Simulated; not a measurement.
## Single-point calculation, with input and output: PbF2

The run: single-point calculation of PbF2 (Fm-3m, 3 atoms in the cell). Method and program: DFT PBEsol, scalar-relativistic, plane waves, PAW, no spin polarisation.

It belongs to a series of runs on one base structure; here: volume 17.380 Å³/atom.

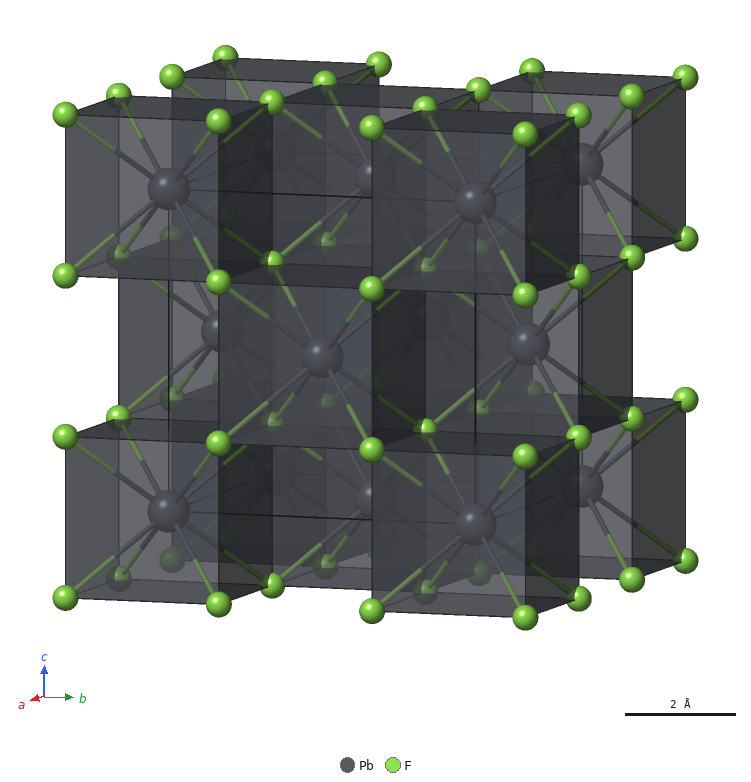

*The structure as given in the input (polyhedral view of the cell 4 times as large as that of the calculation, set on its symmetry axes, seen slightly off an axis; polyhedra are completed across the faces of the cell). An atom can appear more than once, as a periodic image.*

Input file
```yaml
crystal:
  lattice:
    - [0.0, 2.9651609756, 2.9651609756]
    - [2.9651609756, 0.0, 2.9651609756]
    - [2.9651609756, 2.9651609756, 0.0]
  atoms:
    - { symbol: Pb, position: [0.0, 0.0, 0.0] }
    - { symbol: F, position: [0.25, 0.25, 0.25] }
    - { symbol: F, position: [0.75, 0.75, 0.75] }
basis:
  ecutwfc: 420
  ecutrho_ratio: 4
kpoints:
  mp_grid: { grid: [10, 10, 10] }
hamiltonian:
  xc: pbesol
scf:
  occupations: { method: gaussian, width: 0.05 }
output:
  forces: true
  stress: true
  eigenvalues: true
```

Hardware: 8 threads of Arm Neoverse V2, 24 GiB of memory available, shared host.

Launch command:
```bash
dft run input.yaml --threads 8 --pin off --max-ram 15360MiB --backend cpu --events-out ev --progress --plain --runs-dir out
```

Output
```
Engine: dft, aarch64-unknown-linux-gnu
Pseudopotentials: kind: paw
Pseudopotential: Pb, paw, valence charge 14, recommended cutoff 420 eV (normal), Pb.paw
Pseudopotential: F, paw, valence charge 7, recommended cutoff 420 eV (normal), F.paw
Functional definition: PBEsol
  exchange = pbesol_x
  correlation = pbesol_c
Crystal: 3 atoms, lattice volume = 52.140 Å³
Basis set: ecut = 420 eV, 965 PW (Γ), exchange–correlation on 60×60×60 points (8 copies of the dense FFT grid, shifted against one another)
Bands: 18, of which v1, the nominal top of the filled ones, is band 14 counted from 1 (13 counted from 0)
Symmetry: 48 space group operations
Space group: Fm-3m (ITA 225), of the structure as read, at distance tolerance 3.7e-5 Å
k-points: 47 of 1000
Non-local potential: Pb, projectors of the file, l = 0: 2, l = 1: 2, l = 2: 2, l = 3: 2
Non-local potential: F, projectors of the file, l = 0: 2, l = 1: 2, l = 2: 1
PAW form: soft (Blöchl's): semilocal exchange-correlation on the pseudo side does not see the compensation charge
PAW frozen core: Pb, regenerated for the run's functional, and the local potential with it (the file was generated under x = pbe(κ = 0.804, μ = 0.2195149727645171), c = pbe(β = 0.06672455060314922))
PAW frozen core: F, regenerated for the run's functional, and the local potential with it (the file was generated under x = pbe(κ = 0.804, μ = 0.2195149727645171), c = pbe(β = 0.06672455060314922))
PAW one-centre angular grid: Pb, 590 points (default); XC on 64 Gauss nodes
PAW one-centre angular grid: F, 110 points (default); XC on 64 Gauss nodes
Initial density: superposition of atomic densities (neutral atoms: chi_scale 0, normalization atom), corrected by the library's trained network
Initial wavefunctions: pseudopotential atomic-orbital guess
Functional: x = pbesol(κ = 0.804, μ = 0.12345679012345678), c = pbesol(β = 0.046)
SCF iter   1: F=—  HF=-13357.254941 eV  |F-HF|=—  |Δ(HF+E_count)|=         —  Δρ=1.46e-2  dr2=7.59e-2  ethr=1.77e-3  ⟨swp⟩=6.0  Hψ=4322  notcnv=0
preconditioner: auto → none  [insulator: Δε(μ)=4.165 eV  Ē_g=16.931 eV  σ=0.050 eV  W_gap=1.00  n_scr=14 (ndim 8)  ℏωp=27.2 eV  f_vac=0.132  D(μ)=0.00/eV (n_scr^D=0)  ε∞_Penn≈3.6]
SCF iter   2: F=—  HF=-13357.243152 eV  |F-HF|=—  |Δ(HF+E_count)|=   1.18e-2  Δρ=9.85e-3  dr2=3.21e-2  ethr=2.71e-4  ⟨swp⟩=2.3  Hψ=2090  notcnv=0
SCF iter   3: F=—  HF=-13357.234148 eV  |F-HF|=—  |Δ(HF+E_count)|=   9.00e-3  Δρ=5.45e-4  dr2=1.07e-4  ethr=1.15e-4  ⟨swp⟩=2.0  Hψ=1472  notcnv=0
SCF iter   4: F=—  HF=-13357.234173 eV  |F-HF|=—  |Δ(HF+E_count)|=   2.50e-5  Δρ=1.59e-4  dr2=5.70e-6  ethr=3.82e-7  ⟨swp⟩=2.0  Hψ=1511  notcnv=0
SCF iter   5: F=—  HF=-13357.234168 eV  |F-HF|=—  |Δ(HF+E_count)|=   4.85e-6  Δρ=5.76e-5  dr2=1.89e-6  ethr=2.04e-8  ⟨swp⟩=2.0  Hψ=1410  notcnv=0
SCF iter   6: F=-13357.234167 eV  HF=-13357.234167 eV  |F-HF|=5.85e-8  |Δ(HF+E_count)|=   8.59e-7  Δρ=1.26e-5  dr2=7.64e-8  ethr=3.57e-10  ⟨swp⟩=4.1  Hψ=4261  notcnv=0
SCF 1 converged in 6 iterations: F = -13357.234167 eV  dr2 = 7.64e-8
  greatest PAW one-centre occupation: 0.984 electrons in one spin orbital (limit 2), on the Pb atom at site 0 (counted from 0), in its partial waves of l = 2
```

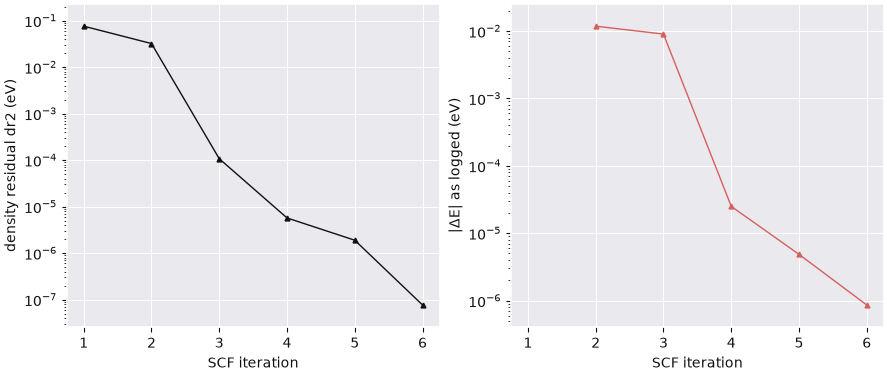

*Convergence of the self-consistent field: density residual dr2 and size of the energy change against the SCF iteration.*

The residual falls at every step.

```
SCF converged after 6 iterations
Free energy (F): -13357.234167 eV
Harris-Foulkes:  -13357.234167 eV  (|F-HF|=5.85e-8)
Internal energy: -13357.234167 eV  (E = F + TS)
E sigma→0 (E₀):  -13357.234167 eV
Fermi energy:    7.003742 eV
--- Per-component energies (eV) ---
  E_band       = -126.664931
  E_kinetic    = 696.815956
  E_local      = -2253.735146  (includes V_loc(G=0)·N_el)
  E_nonlocal   = 499.775397
  E_hartree    = 862.610740
  E_xc         = -377.030282
  E_vxc        = -336.119008  (∫ρ·V_xc dr)
  E_paw        = -10638.008968  (= ΣΔE_a)
  E_vpaw       = -458.634518  (= ΣTr[D̂ρ^β])
  E_aug_tail   = 0.004045  (compensation charges beyond the density's cutoff)
  E_ewald      = -2147.812911
  E_core_change = 0.147002  (= ΣΔE_core)
  E_smearing   = -0.000000  (= −TS)
  E_closure    = -0.000000  (closes the sum)
  Σ components = -13357.234167   (vs F -13357.234167, Δ=0.00e0)
--- Forces (eV/Å), atoms counted from 1 ---
  atom   1  Pb    -0.00000000     0.00000000     0.00000000
  atom   2  F      0.00000000     0.00000000     0.00000000
  atom   3  F      0.00000000    -0.00000000     0.00000000
  max |Σ_I F_I| component: 9.25e-18 eV/Å
--- Stress (GPa, compression-positive) ---
       -1.186441       0.000000      -0.000000
        0.000000      -1.186441       0.000000
       -0.000000       0.000000      -1.186441
  P = ⅓ Tr σ = -1.1864 GPa (-11.864 kbar)
--- Band table (eV; the first three rows and the last of 47) ---
  k-point 0: bands = ["-16.1183", "-15.4829", "-9.5224", "-9.5224", "-9.5224", "-9.4580", "-9.4580", "0.1626", "2.3779", "2.3779", "2.3779", "2.8779", "2.8779", "2.8779", "11.5288", "11.5288", "11.5288", "15.3653"]
  k-point 1: bands = ["-16.0984", "-15.5011", "-9.5181", "-9.5181", "-9.5008", "-9.4581", "-9.4581", "-0.0142", "2.2811", "2.3562", "2.3562", "2.8616", "2.8616", "3.1620", "11.1541", "11.6128", "11.6128", "15.9889"]
  k-point 2: bands = ["-16.0434", "-15.5506", "-9.5089", "-9.5089", "-9.4561", "-9.4561", "-9.4454", "-0.3941", "2.1329", "2.3014", "2.3014", "2.8194", "2.8194", "3.7181", "10.5278", "11.8348", "11.8348", "17.1449"]
  k-point 46: bands = ["-15.7937", "-15.7600", "-9.4813", "-9.4460", "-9.4322", "-9.3838", "-9.3380", "-1.5819", "1.1198", "1.8694", "2.4776", "3.2475", "3.3666", "4.8388", "10.3178", "11.3398", "12.2816", "14.7624"]
```

Key numbers

| quantity | value |
| --- | --- |
| outcome | converged |
| space group (tolerance 0.01 Å) | Fm-3m (225) |
| electrons treated | 28 |
| free energy | −13357.2342 eV |
| Fermi energy | 7.004 eV |
| gap on the k-point mesh | 4.32 eV |
| pressure | −1.19 GPa |
| largest force (length of the vector) | under 0.001 eV/Å |
| peak memory | 0.38 GiB |

Remarks

Spin–orbit coupling is left out, which matters for Pb.

Run time: the PBEsol single point behind this (3 atoms in its input) took 0.48 s on 8 threads of Arm Neoverse V2. The machine was shared, so the time is rough. The program was a development build.
